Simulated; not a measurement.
# Soft modes of LiBeH₃

LiBeH₃, cubic, space group Pm3̄m (No. 221), a = 3.121 Å. The plot shows phonons computed with LDA by linear response on a 4 × 4 × 4 mesh of wavevectors (a plane-wave cutoff of 1034 eV and 8 × 8 × 8 k-points), at the computed lattice constants.

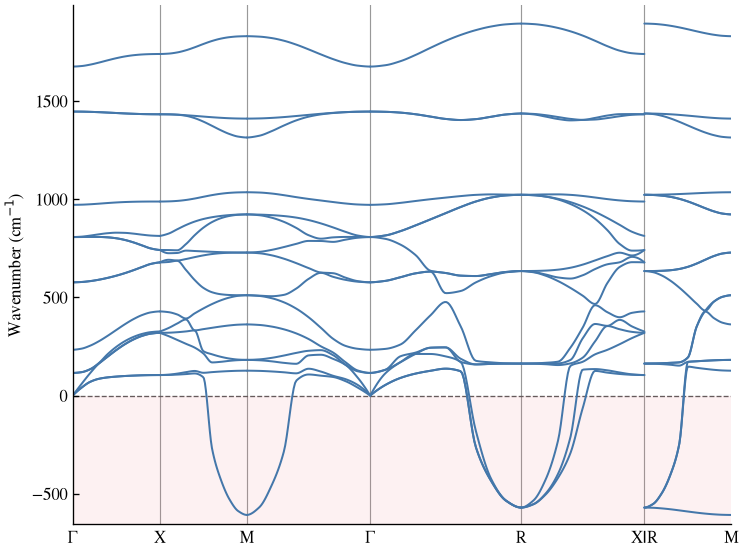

Imaginary frequencies are drawn below zero, as usual. Three branches dip below zero; the softest mode has 608i cm⁻¹, at M. A static lattice of this kind isn't a minimum of the energy with LDA: displacing the atoms along the softest mode lowers it. In it H has 100 % of the kinetic energy. Interpolated over the whole Brillouin zone, roughly 4 % of the modes are imaginary.

The structure was drawn up for calculations; no measured crystal of this kind stands behind it.

Cost of the run (DFPT phonons, LDA, LiBeH3, 5 atoms, k-mesh 8×8×8, cutoff 1034 eV, q-mesh 4×4×4): 1.9 min of wall time on 4 threads of Intel Xeon 6975P-C (Granite Rapids), shared host.
